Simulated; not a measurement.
**Single-point calculation of Cs₃Ga**

System: Cs₃Ga (R-3c, 8 atoms in the cell).
Method: DFT, PBE, plane waves, PAW.

The structure was made by swapping elements on the sites of another compound; it need not be a known phase.

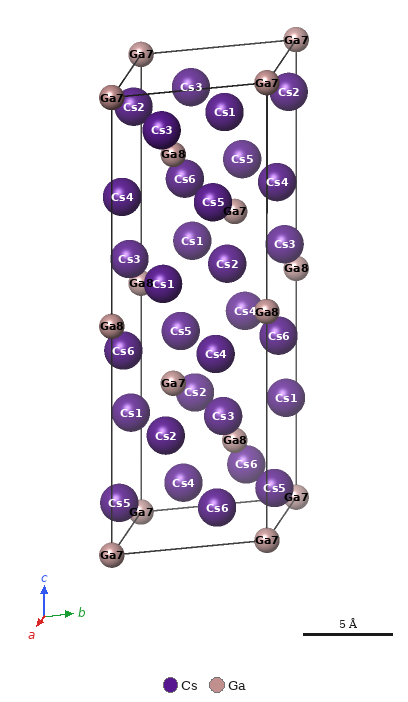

**Figure 1.** The structure as given in the input (spheres-only view of the cell 3 times as large as that of the calculation, set on its symmetry axes, seen slightly off an axis; atoms are numbered from 1 in the order of the input).

What the run reported:

- outcome: refused by the program
- space group (tolerance 0.01 Å): R-3c (167)
- hardware: 1 thread of Arm Neoverse V1, 24 GiB of memory available, shared host

What went wrong:

Settings chosen away from the usual ones: crystal.symmetry set to {"detect": false}; scf.occupations.width set to 0.2 (from 0.1); magnetization set to {"spin_polarized": true}. The program refused the input: “memory limit exceeded: the `cold-start seed` phase needs 2.98 GiB against the run's memory maximum of 2.50 GiB; largest carriers: wavefunctions 2.35 GiB, unmodelled-tail allowance 0.28 GiB, ion tables 0.21 GiB, plane-wave basis 0.10 GiB, trial-orbital tables 0.01 GiB …”

The input:
```yaml
crystal:
  lattice:
    - [4.6497260141, 2.6845205659, 8.9253471886]
    - [-4.6497260141, 2.6845205659, 8.9253471886]
    - [0.0, -5.3690411317, 8.9253471886]
  atoms:
    - { symbol: Cs, position: [0.5979199547, 0.9020800453, 0.25], spin: 2.0 }
    - { symbol: Cs, position: [0.25, 0.5979199547, 0.9020800453], spin: -2.0 }
    - { symbol: Cs, position: [0.9020800453, 0.25, 0.5979199547], spin: -1.0 }
    - { symbol: Cs, position: [0.4020800453, 0.0979199547, 0.75], spin: 0.5 }
    - { symbol: Cs, position: [0.75, 0.4020800453, 0.0979199547], spin: -0.5 }
    - { symbol: Cs, position: [0.0979199547, 0.75, 0.4020800453], spin: 1.0 }
    - { symbol: Ga, position: [0.0, 0.0, 0.0], spin: 1.0 }
    - { symbol: Ga, position: [0.5, 0.5, 0.5], spin: -2.0 }
  symmetry: { detect: false }
basis:
  ecutwfc: 420
kpoints:
  mp_grid: { grid: [6, 6, 6] }
hamiltonian:
  xc: pbe
scf:
  occupations: { method: gaussian, width: 0.2 }
output:
  forces: true
  eigenvalues: true
  stress: true
magnetization:
  spin_polarized: true
```

Command:
```bash
dft run input.yaml --threads 1 --pin off --max-ram 2560MiB --backend cpu --events-out ev --progress --plain --runs-dir out
```

Output:
```
Engine: dft, aarch64-unknown-linux-gnu
Pseudopotentials: kind: paw
Pseudopotential: Cs, paw, valence charge 9, recommended cutoff 420 eV (normal), Cs.paw
Pseudopotential: Ga, paw, valence charge 13, recommended cutoff 420 eV (normal), Ga.paw
Functional definition: PBE
  parameter kappa = 0.804
  parameter beta = 0.06672455060314922
  exchange = pbe_x(kappa = kappa, mu = beta*pi^2/3)
  correlation = pbe_c(beta = beta)
name one with --spill-dir DIR, on a local disk that has 1.13 GiB free on top of a fifth of its size, which is kept free (a 1 TiB disk: 205.93 GiB free)
with nothing else changed it takes a maximum of at least 2.98 GiB, with nothing to spare, and 3.28 GiB leaves up to a tenth: --max-ram 3.28GiB where that set the maximum, else more of the term that did, and with no share typed, where 3.28 GiB is over 0.88 of the host's memory or its container's limit, a share of 0.88 or more that holds the maximum too (--max-ram-frac F), where one does; The budget is ten elevenths of this run's memory maximum, which was set by `override`, `--max-ram`. Only more of that lifts it, as far as the next of its terms, where there is one: `probe`, the memory found free on the host or within its container's limit (plus what this process already holds); `hard-limit-fraction`, `--max-ram-frac`'s share of the host's memory or its container's limit, at most the whole. Or run on fewer --threads (every phase holds memory for each worker), or reduce the deck (k-points, bands, cutoff, basis.xc_grid; a resume cannot: its deck is fixed); --dry-run prints the memory plan (there is none under scf.eigensolver.kind: dense, nor of a phonons: deck that is refused for the q-mesh of its integrals; under relax.cell it leaves out what runs after the relaxation; the manual's page Python interface lists what else it leaves out, under The engine at run.memory_plan())
```

The run behind this (8 atoms in its input) lasted 6.1 s of wall time on one thread of Arm Neoverse V1. The machine was shared with other jobs. The program was a development build.
